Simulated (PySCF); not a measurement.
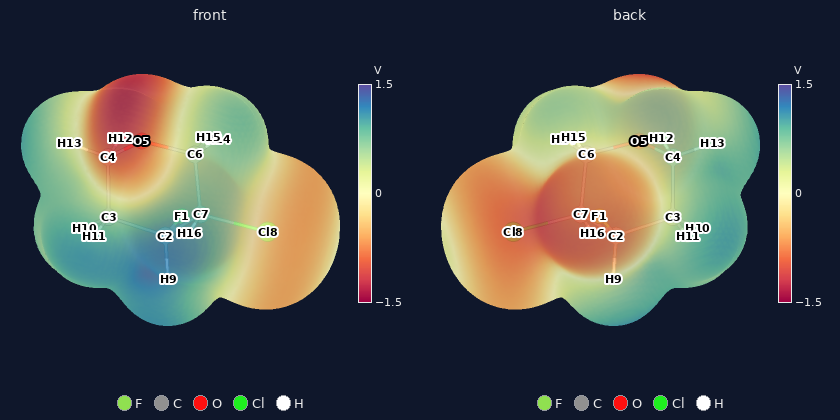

C5H8ClFO. The molecular electrostatic potential painted on the density surface at 0.002 e/bohr³, seen from the front and from behind; the colour scale runs from red (negative) to blue (positive).

Geometry: GFN2-xTB.

Method: PBE0/pcSseg-1, SCF density, gas phase, non-relativistic (PySCF).

```xyz
16

F     0.5378   -1.0593   -1.5746
C     0.4537   -1.1114   -0.1992
C    -1.0115   -0.9582    0.2103
C    -1.4899    0.4521   -0.1493
O    -0.6846    1.4429    0.4509
C     0.6474    1.3713    0.0088
C     1.2643    0.0299    0.4129
Cl    2.9651   -0.0507   -0.1104
H     0.8627   -2.0876    0.0891
H    -1.6156   -1.7007   -0.3111
H    -1.0954   -1.1186    1.2851
H    -1.4782    0.5716   -1.2423
H    -2.5018    0.6245    0.2205
H     1.1783    2.1990    0.4816
H     0.7034    1.4800   -1.0841
H     1.2567   -0.0758    1.5004
```

**Where is the surface potential most negative and most positive?**

The most negative region (about −1.3 V) lies over O5, the most positive (about +1.2 V) over C2, C7, H11 and H16. Cl8 shows a σ-hole: about +0.2 V at the tip opposite its bond, against about −0.6 V on its flanks. O5 is a likely acceptor of a hydrogen bond.

Cost: the PBE0/pcSseg-1 NMR shielding run behind this (16 atoms in its input) took 56 s of wall time on one thread (processor not recorded).
